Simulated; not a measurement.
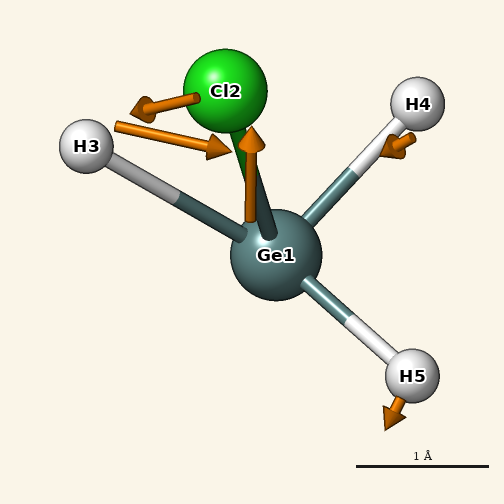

Arrows show the forces on the atoms, 0.5 Å of arrow for 1 eV/Å; forces under a tenth of the largest aren't drawn. Level of theory: B97M-V/def2-TZVPP.

List the force components in the frame of the picture (x right, y up, z towards the viewer), in eV/Å.

```json
{"atom": "Ge1", "Fx": "0.02", "Fy": "1.44", "Fz": "0.94"}
{"atom": "Cl2", "Fx": "−1.03", "Fy": "−0.25", "Fz": "−0.89"}
{"atom": "H3", "Fx": "1.79", "Fy": "−0.40", "Fz": "0.37"}
{"atom": "H4", "Fx": "−0.52", "Fy": "−0.29", "Fz": "−0.38"}
{"atom": "H5", "Fx": "−0.25", "Fy": "−0.51", "Fz": "−0.04"}
```

Timing: the B97M-V/def2-TZVPP run behind this (5 atoms in its input) needed 4.6 s (wall time) on 4 threads (processor not recorded). The program was a development build.
